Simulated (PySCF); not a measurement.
## Electronic structure of H2O3P (charge −1) in real space

Input file:

```
{"job": {"kind": "uv", "xc": "wB97X-D", "basis": "def2-SVPD", "nstates": 5, "ntriplets": 2}, "charge": -1, "multiplicity": 1}
O     -0.310182    -1.022563    -0.972298
P     -0.471494     0.082129    -0.036723
O     -1.267063     1.216918    -0.346153
O      1.178860     0.412264     0.145968
H     -0.797549    -0.266200     1.203761
H      1.714230    -0.341875    -0.273247
```

Run with:

```sh
OMP_NUM_THREADS=1 python probes_run.py task.json out
```

Geometry: GFN2-xTB, normal-mode sample at 600 K.

The calculation used wB97X-D/def2-SVPD, SCF density, gas phase in PySCF 2.14.0.

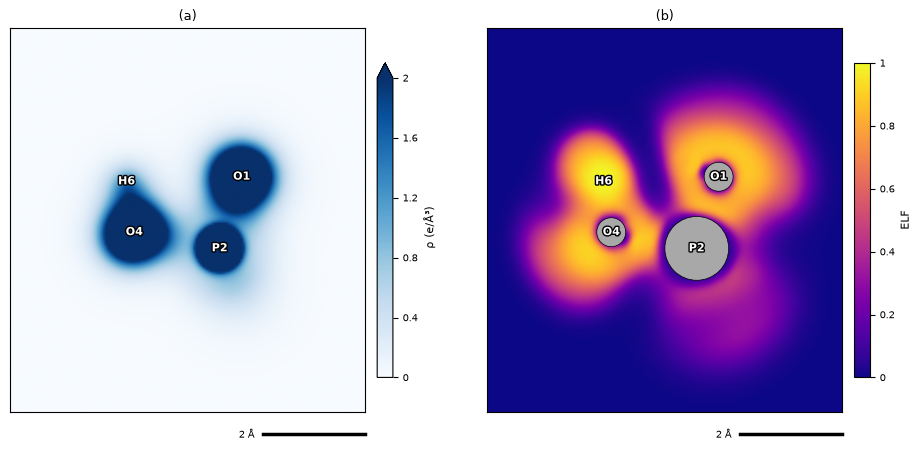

Figure 1. (a) electron density; (b) ELF on the plane of atoms O1, P2 and O4. Grey discs cover the atomic cores in the ELF map.

> Describe what can be read from this map.

- The plane passes through O, P and H nuclei.
- O–H (1.02 Å): the density is about 3.3 e/Å³ at the midpoint; the ELF climbs to about 1 towards the hydrogen, as it does in any bond to H; a covalent bond by its length.
- The ELF also peaks beside O4 and O1, away from the bonds: lone-pair regions.

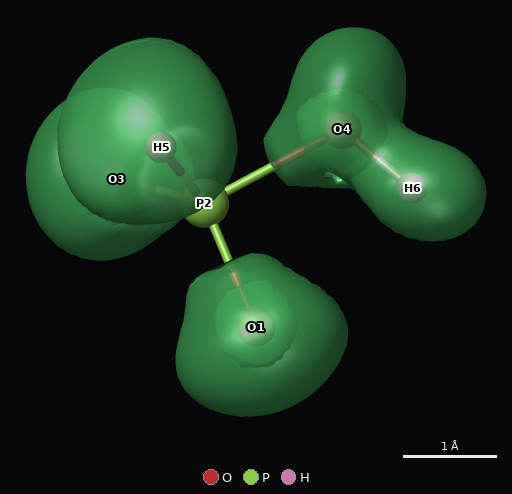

Figure 2. Isosurface of the ELF at 0.75 (green), seen across its widest extent. Only the valence region is drawn (cores and ρ < 0.01 e/Å³ removed).

> What do the ELF domains correspond to?

The ELF exceeds this value in one region around a hydrogen nucleus, one region on O in which the atom's valence shell and bonds are merged, one region wrapped around O (its lone pairs, merged into a ring or cap) and one joined region spread over several atoms (H, O), in which their bonds and any lone pairs are merged. Profiles from the grid: P–O (1.42 Å): the ELF peaks at about 0.85 between the atoms (a short, strongly polar bond).

The TDDFT wB97X-D/def2-SVPD run behind this (6 atoms in its input) needed 11 s of wall time on one thread (processor not recorded).
